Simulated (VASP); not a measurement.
# Mo(110), layer by layer

A slab of 7 layers with Mo(110) faces, not relaxed. Computed with PBE in VASP (a plane-wave cutoff of 300 eV and 16 × 16 × 1 k-points). The map gives each layer's density of states an atom. Energies come in steps of 0.2 eV.

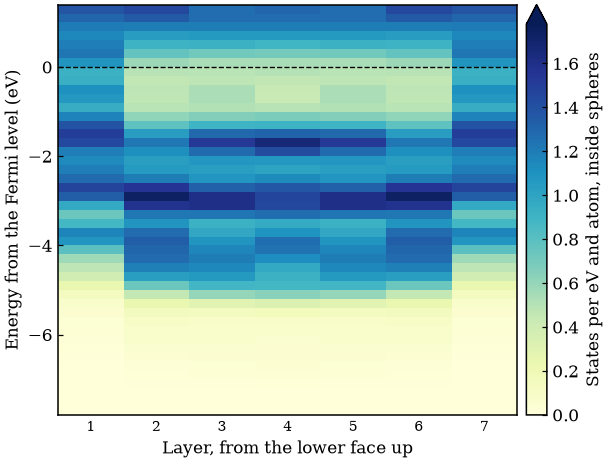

On average between −2 and 0 eV the outermost layers have 1.2 states per eV and atom, the middle layer 0.83. Between 0 and 1 eV the outermost layers have 1.2 states per eV and atom on average, the middle layer 0.88. Spin–orbit coupling isn't included.

Cost of the run (VASP, SCF, bands and DOS, PBE, Mo, 7 atoms, k-mesh 16×16×1, cutoff 300 eV): 3.2 min of wall time on 2 MPI ranks of Intel Xeon Platinum 8259CL at 2.50GHz (Skylake/Cascade Lake), shared host.
